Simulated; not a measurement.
## Electronic structure of C$_{4}$H$_{12}$F$_{4}$S$_{2}$Sn (trans-Sn(SMe2)2F4) in real space

The calculation's input:

```
crystal:
  periodic: [false, false, false]
  atoms:
    - {symbol: Sn, position_ang: [-0.003213, 0.000506, 0.001403]}
    - {symbol: S, position_ang: [-0.098846, 0.009980, 2.649893]}
    - {symbol: C, position_ang: [-1.300253, -1.357864, 2.783984]}
    - {symbol: C, position_ang: [-1.192341, 1.466196, 2.775818]}
    - {symbol: H, position_ang: [-2.122914, -1.166399, 2.068635]}
    - {symbol: H, position_ang: [-1.653937, -1.438027, 3.829581]}
    - {symbol: H, position_ang: [-0.758725, -2.270646, 2.472852]}
    - {symbol: H, position_ang: [-2.027361, 1.334215, 2.061275]}
    - {symbol: H, position_ang: [-1.538975, 1.578601, 3.820890]}
    - {symbol: H, position_ang: [-0.582828, 2.333564, 2.460330]}
    - {symbol: S, position_ang: [0.100774, -0.014105, -2.646864]}
    - {symbol: C, position_ang: [1.198826, -1.466895, -2.775373]}
    - {symbol: C, position_ang: [1.297145, 1.357742, -2.785965]}
    - {symbol: H, position_ang: [2.035276, -1.331595, -2.063189]}
    - {symbol: H, position_ang: [1.542728, -1.579357, -3.821224]}
    - {symbol: H, position_ang: [0.592968, -2.335597, -2.456844]}
    - {symbol: H, position_ang: [2.122294, 1.170254, -2.072326]}
    - {symbol: H, position_ang: [1.648270, 1.437470, -3.832568]}
    - {symbol: H, position_ang: [0.753189, 2.269320, -2.475271]}
    - {symbol: F, position_ang: [1.992147, -0.072851, -0.088248]}
    - {symbol: F, position_ang: [-1.998630, 0.074581, 0.089683]}
    - {symbol: F, position_ang: [0.070369, 1.988788, -0.004549]}
    - {symbol: F, position_ang: [-0.075965, -1.987881, 0.008096]}
basis:
  gaussian: {orbitals: def2-TZVP, initial_orbitals: start.molden}
hamiltonian: {xc: pbe0, dispersion: d4}
scf: {omitted_lower_state_checks: [starts]}
output: {orbitals: {seedname: orbitals}}
```

Run with:

```sh
dft run in.yaml --threads 4 --pin off --events-out ev --progress --plain --max-ram 6963MiB
```

Geometry: PBE-D4/def2-SVP; core potentials replace the inner electrons of Sn.

The calculation used an electronic-structure code, RKS PBE0-D4/def2-TZVP.

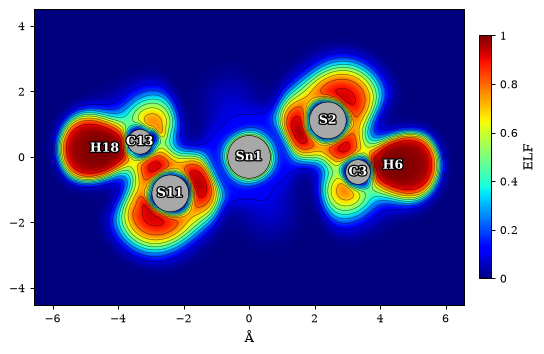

Figure 1. Electron localisation function on the plane of atoms Sn1, S11 and C13. Grey discs cover the atomic cores.

Question: What does the map show?

Answer:
- The plane passes through Sn, S, C and H nuclei.
- C–S (1.83 Å): the ELF peaks at about 0.90 between the atoms, as expected for a covalent bond.
- Sn–S (2.65 Å): the ELF peaks at about 0.95 in the valence shell of S, 1.0 Å from its nucleus, and drops to about 0.15 between the two atoms.
- C–H (1.11 Å): the ELF climbs to about 1 towards the hydrogen, as it does in any bond to H; a covalent bond by its length.
- The ELF also peaks beside S11 and S2, away from the bonds: lone-pair regions.

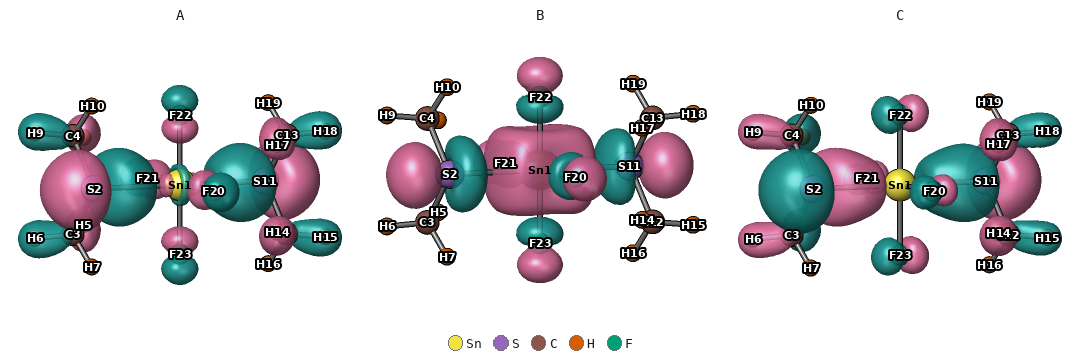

Figure 2. Three frontier orbitals at ±0.08 Å⁻³ᐟ² (teal and pink are the two phases), in no order.

Question: Order the three orbitals by energy and name them.

Answer: C is the HOMO−1 (−8.48 eV). It lies mainly on S2 (about 30 %), S11 (about 30 %) and Sn1 (about 10 %); it is ungerade (odd under inversion). A is the HOMO (−8.13 eV). By Hirshfeld shares it lies mainly on S2 (about 30 %), S11 (about 30 %) and Sn1 (about 5 %); it is gerade (even under inversion). B is the LUMO (−1.64 eV). Its weight (Hirshfeld) is mainly on Sn1 (about 35 %), S2 (about 10 %), S11 (about 10 %), F23 (about 10 %), F22 (about 10 %), F20 (about 10 %) and F21 (about 10 %); it is gerade (even under inversion).

Question: What is the HOMO–LUMO gap?

Answer: 6.49 eV between the orbital energies.

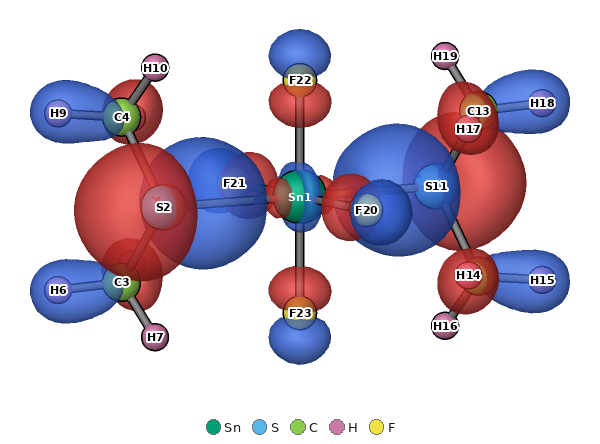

Figure 3. One frontier orbital at ±0.08 Å⁻³ᐟ² (blue and red are the two phases), seen across its widest extent.

Question: Which orbital is it: HOMO or LUMO?

Answer: The HOMO, at −8.13 eV. By Hirshfeld shares it lies mainly on S2 (about 30 %), S11 (about 30 %) and Sn1 (about 5 %); it is gerade (even under inversion).

The PBE0-D4/def2-TZVP single point behind this (23 atoms in its input) needed 20 s of wall time on 4 threads of Arm Neoverse V2. The host was shared, and the program was a development build.
